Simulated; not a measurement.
# CH3Cl3NNb (Nb(NMe)Cl3): what the fields show

Input

```
crystal:
  periodic: [false, false, false]
  atoms:
    - {symbol: Nb, position_ang: [0.005851, 0.005248, -1.523174]}
    - {symbol: N, position_ang: [-0.000470, -0.001066, 0.221625]}
    - {symbol: C, position_ang: [-0.005743, -0.006281, 1.642031]}
    - {symbol: H, position_ang: [-0.266556, 0.999408, 2.039489]}
    - {symbol: H, position_ang: [-0.749652, -0.735968, 2.031388]}
    - {symbol: H, position_ang: [0.994721, -0.286690, 2.039423]}
    - {symbol: Cl, position_ang: [2.211386, -0.293436, -2.144627]}
    - {symbol: Cl, position_ang: [-0.832389, 2.066427, -2.144746]}
    - {symbol: Cl, position_ang: [-1.357159, -1.747632, -2.161410]}
basis:
  gaussian: {orbitals: def2-TZVP, initial_orbitals: start.molden}
hamiltonian: {xc: pbe0, dispersion: d4}
scf: {omitted_lower_state_checks: [starts]}
output: {orbitals: {seedname: orbitals}}
```

Command:

```sh
dft run in.yaml --threads 4 --pin off --events-out ev --progress --plain --max-ram 4787MiB
```

Geometry: PBE-D4/def2-SVP; core potentials replace the inner electrons of Nb.

All numbers below come from an electronic-structure code, RKS PBE0-D4/def2-TZVP.

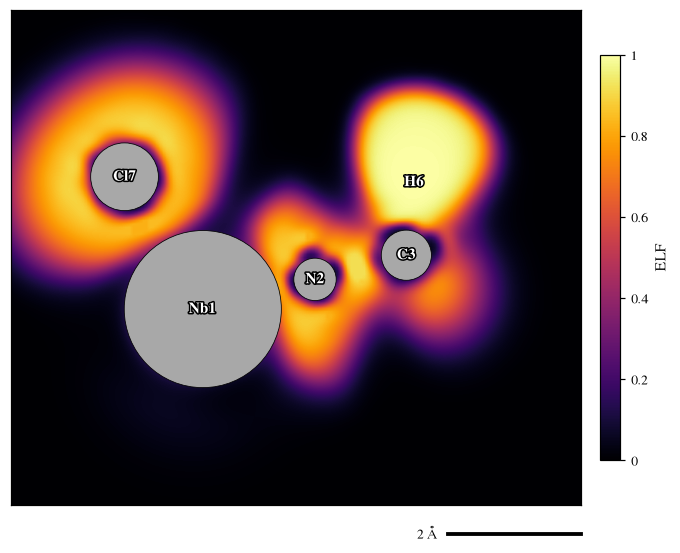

Figure 1. ELF on the plane of atoms N2, Nb1 and Cl7. Grey discs cover the atomic cores.

Describe what can be read from this map.

The plane passes through Nb, N, C, H and Cl nuclei.
C–N (1.42 Å): the ELF peaks at about 0.90 between the atoms (a shared electron pair).
Nb–N (1.74 Å): the ELF peaks at about 0.80 in the valence shell of N, 0.5 Å from its nucleus, and drops to about 0.35 between the two atoms.
Nb–Cl (2.31 Å): the ELF peaks at about 0.85 in the valence shell of Cl, 0.8 Å from its nucleus, and is about 0.40 at the midpoint.
C–H (1.11 Å): the ELF climbs to about 1 towards the hydrogen, as it does in any bond to H: a covalent bond by its length.

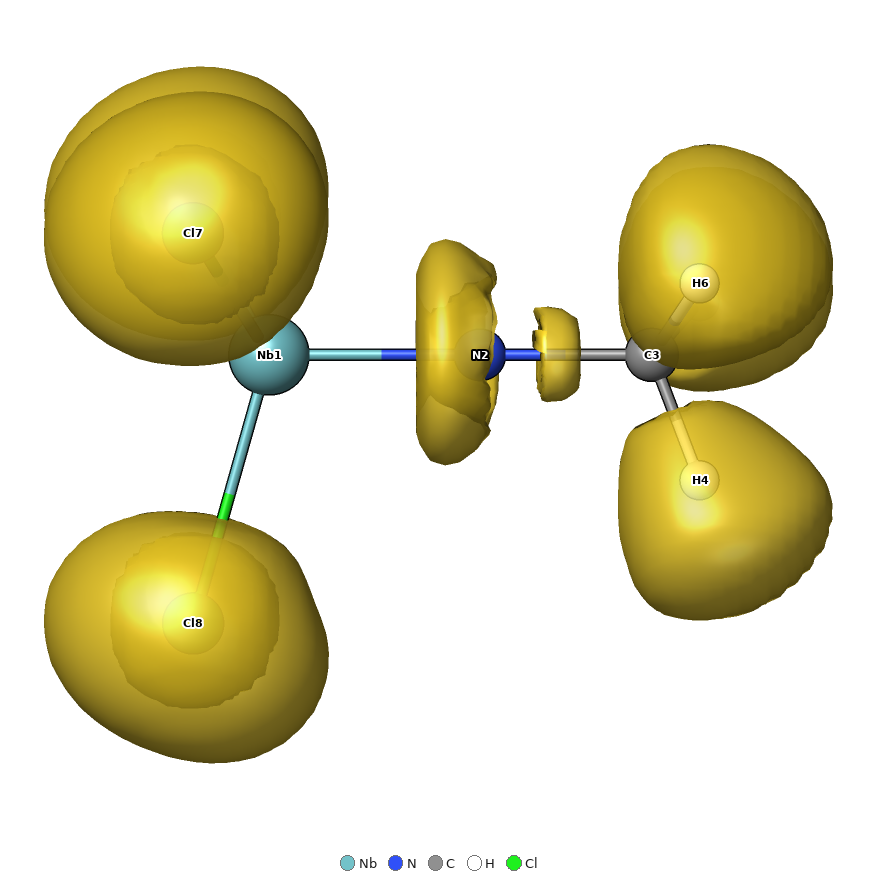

Figure 2. Isosurface of the ELF at 0.8 (yellow), seen from one side. Core shells and regions of very low density are left out.

What do the ELF domains correspond to?

The ELF exceeds this value in one region between bonded C–N atoms (shared pairs), three regions around hydrogen nuclei, three regions wrapped around Cl (the valence shell of each) and one region wrapped around N (its valence shell).

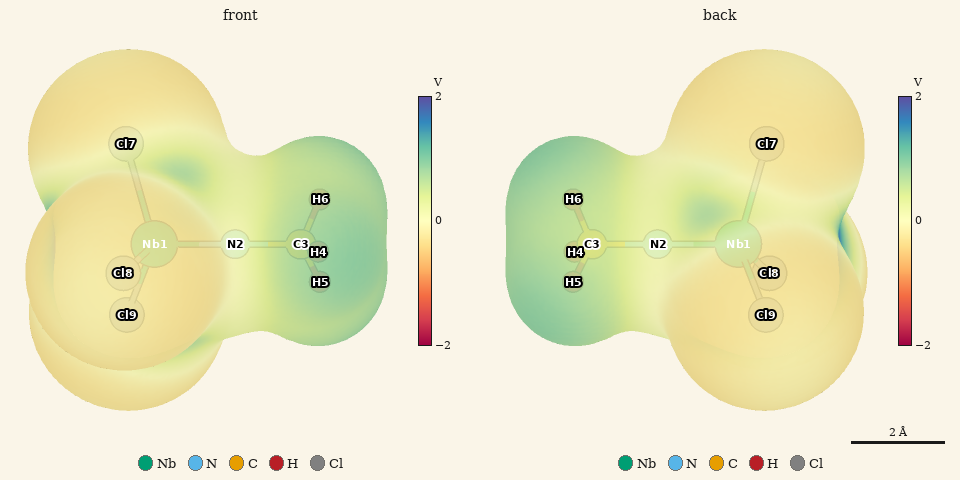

Figure 3. The electrostatic potential painted on the density surface at 0.001 e/bohr³, seen from the front and from behind; red is negative and blue positive.

Which sites attract a positive test charge, and which a negative one?

A positive charge is drawn to the negative regions and a negative charge to the positive ones. The most negative region (about −0.3 V) lies over Cl7, Cl8 and Cl9, the most positive (about +1.7 V) over Nb1.

Cost: the PBE0-D4/def2-TZVP single point behind this (9 atoms in its input) needed 8 s of wall time on 4 threads of Arm Neoverse V1. The host was shared with other jobs. The program was a development build.
